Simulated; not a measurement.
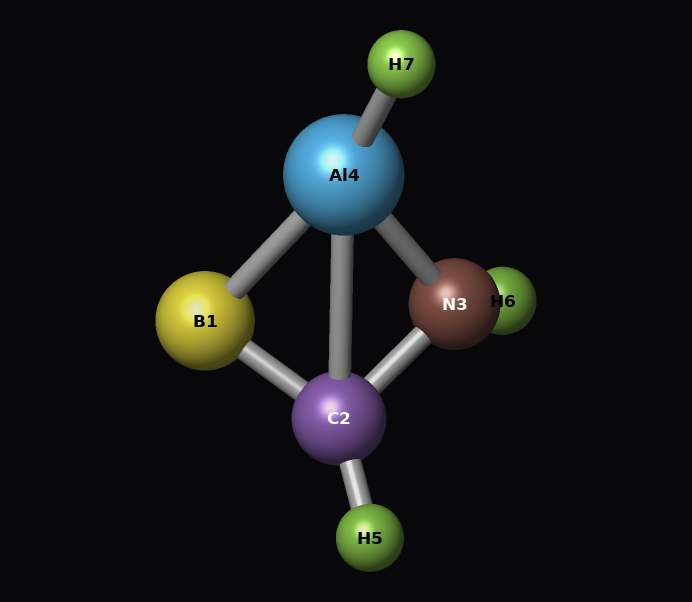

Computed geometry: PBE-D4/def2-SVP optimisation. No frequency run is at hand to confirm it as a minimum.

Give these bond angles: B1–C2–N3, B1–C2–Al4, B1–Al4–C2, B1–Al4–N3, C2–N3–Al4, C2–N3–H6, C2–Al4–N3, N3–C2–Al4, N3–C2–H5, N3–Al4–H7, Al4–C2–H5, Al4–N3–H6.

```json
{"angle": "B1–C2–N3", "degrees": "98.2"}
{"angle": "B1–C2–Al4", "degrees": "60.1"}
{"angle": "B1–Al4–C2", "degrees": "38.8"}
{"angle": "B1–Al4–N3", "degrees": "69.0"}
{"angle": "C2–N3–Al4", "degrees": "87.5"}
{"angle": "C2–N3–H6", "degrees": "117.5"}
{"angle": "C2–Al4–N3", "degrees": "38.9"}
{"angle": "N3–C2–Al4", "degrees": "53.5"}
{"angle": "N3–C2–H5", "degrees": "121.2"}
{"angle": "N3–Al4–H7", "degrees": "129.4"}
{"angle": "Al4–C2–H5", "degrees": "144.5"}
{"angle": "Al4–N3–H6", "degrees": "137.5"}
```

Cost: the calculation behind this (7 atoms in its input) took 16 s on 2 threads of Arm Neoverse V2. Command: `dft run in.yaml --threads 2 --pin off --events-out ev --progress --plain --max-ram 4352MiB`. The host was shared, and the program was a development build.
